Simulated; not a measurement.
# C5H10 (SMILES C=C(C)CC) at revPBE/cc-pVDZ

Aim: the electronic atomisation energy of C5H10 at revPBE/cc-pVDZ, from 3 runs. 

The calculation is run with an electronic-structure code.

21 further runs of the same task are left out: 21 set aside as unsound or not needed. Runs told in other sessions of the task aren't counted.

## (1) Starting point

C5H10 has 15 atoms, charge 0, and is taken as a singlet. SMILES: `C=C(C)CC`. The shape is that of a PBE0-D4/def2-TZVP optimisation. This is one conformer, not always the lowest.

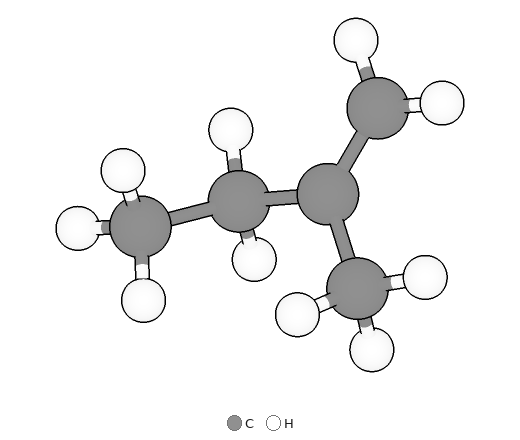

The structure, seen from a chosen angle (carbon grey, hydrogen white).

## (2) A single-point energy at revPBE/cc-pVDZ

input.yaml

```yaml
crystal:
  periodic: [false, false, false]
  atoms:
    - {symbol: C, position_ang: [-0.790900, 0.392620, 1.717360]}
    - {symbol: C, position_ang: [-0.538220, 0.024840, 0.465090]}
    - {symbol: C, position_ang: [-1.438320, 0.409310, -0.666970]}
    - {symbol: C, position_ang: [0.666100, -0.802210, 0.117660]}
    - {symbol: C, position_ang: [1.657750, -0.088760, -0.795580]}
    - {symbol: H, position_ang: [-0.135290, 0.106820, 2.533010]}
    - {symbol: H, position_ang: [-1.661170, 0.989040, 1.969480]}
    - {symbol: H, position_ang: [-2.313060, 0.956470, -0.313870]}
    - {symbol: H, position_ang: [-0.917070, 1.038020, -1.395120]}
    - {symbol: H, position_ang: [-1.781430, -0.478710, -1.208720]}
    - {symbol: H, position_ang: [1.170050, -1.103310, 1.039900]}
    - {symbol: H, position_ang: [0.332180, -1.725050, -0.373810]}
    - {symbol: H, position_ang: [2.007240, 0.840290, -0.338620]}
    - {symbol: H, position_ang: [2.528720, -0.719110, -0.987990]}
    - {symbol: H, position_ang: [1.213420, 0.159730, -1.761810]}
basis:
  gaussian:
    orbitals: cc-pVDZ
hamiltonian:
  xc: {name: revPBE}
accuracy: high
output: {orbitals: {seedname: orbitals}}
```

Launch:

```sh
$ dft run input.yaml --threads 1 --pin off --max-ram 3480MiB --events-out events.jsonl --progress --plain --runs-dir runs
```

The log of the run:

```text
Warning: RAYON_NUM_THREADS=1 ignored (pool sized by the plan → 1); use --threads N
Functional definition: revPBE
  name "revPBE"
  parameter kappa = 1.245
  parameter beta = 0.06672455060314922
  exchange = pbe_x(kappa = kappa, mu = beta*pi^2/3)
  correlation = pbe_c(beta = beta)
3002 factors; integrals over basis functions are off by at most 3.4e-9 eV
mean field evaluation 1: about -5333.1036 eV, gradient 7.1e1 eV
mean field evaluation 2: about -5318.4916 eV, gradient 1.0e2 eV
mean field evaluation 4: about -5346.1076 eV, gradient 1.1e1 eV
mean field evaluation 8: about -5346.4015 eV, gradient 1.5e-1 eV
mean field evaluation 16: about -5346.4016 eV, gradient 1.7e-5 eV
mean field -5346.40155926 eV, -196.4766333817 hartree, gradient 6.8e-8 eV, S^2 0.000000; 0 other end points of the search recorded, 0 dependent functions left out
reference -5346.40156419 eV, -196.4766335628 hartree; 20, 20 occupied and 100, 100 virtual orbitals, 3002 factors
Total energy: -5346.40156419 eV, -196.4766335628 hartree
```

Run time: 11 s. Hardware: 1 thread of Arm Neoverse V2, shared host; peak memory 0.42 GiB.

## (3) The C atom

molecule.yaml

```yaml
crystal:
  periodic: [false, false, false]
  atoms:
    - {symbol: C, position_ang: [0.000000, 0.000000, 0.000000]}
basis:
  gaussian:
    orbitals: cc-pVDZ
magnetization:
  spin_polarized: true
  initial_magnetization: 2
hamiltonian:
  xc: {name: revPBE}
accuracy: high
```

Launch:

```sh
$ dft run molecule.yaml --threads 1 --pin off --max-ram 3480MiB --events-out events.jsonl --progress --plain --runs-dir runs
```

The log of the run, shortened:

```text
Warning: RAYON_NUM_THREADS=1 ignored (pool sized by the plan → 1); use --threads N
[... 6 set-up lines as earlier in the session ...]
96 factors; integrals over basis functions are off by at most 1.3e-9 eV
mean field evaluation 1: about -1029.4898 eV, gradient 4.6e0 eV
mean field evaluation 2: about -1029.5988 eV, gradient 2.3e0 eV
mean field evaluation 4: about -1029.6381 eV, gradient 2.3e-1 eV
mean field evaluation 8: about -1029.6381 eV, gradient 2.5e-5 eV
mean field evaluation 16: about -1029.5217 eV, gradient 4.1e0 eV
mean field evaluation 32: about -1029.6385 eV, gradient 6.3e-2 eV
mean field -1029.63814786 eV, -37.8385040201 hartree, gradient 2.7e-9 eV, S^2 2.002127; 2 other end points of the search recorded, 0 dependent functions left out
reference -1029.63815001 eV, -37.8385040991 hartree; 4, 2 occupied and 10, 12 virtual orbitals, 96 factors
Total energy: -1029.63815001 eV, -37.8385040991 hartree
```

It took 0.42 s on 1 thread of Arm Neoverse V2, shared host.

## (4) The H atom

job.yaml

```yaml
crystal:
  periodic: [false, false, false]
  atoms:
    - {symbol: H, position_ang: [0.000000, 0.000000, 0.000000]}
basis:
  gaussian: {orbitals: cc-pVDZ}
magnetization: {spin_polarized: true, initial_magnetization: 1}
hamiltonian: {xc: {name: revPBE}}
accuracy: high
```

Run the same way, it converges to -0.50319 Eh (log not shown).

## (5) Summary of results

Level: revPBE/cc-pVDZ.

```
                     quantity          value
       molecule: total energy  -196.47663 Eh
        molecule: HOMO energy       -5.72 eV
        molecule: LUMO energy       -0.15 eV
      molecule: HOMO–LUMO gap        5.57 eV
         C atom: total energy   -37.83850 Eh
                 C atom: ⟨S²⟩          2.002
         H atom: total energy    -0.50319 Eh
                 H atom: ⟨S²⟩          0.750
electronic atomisation energy      61.285 eV
```

What this shows: Taking the molecule apart into free atoms costs 61.29 eV (1413 kcal/mol), before zero-point energy and without spin-orbit coupling.
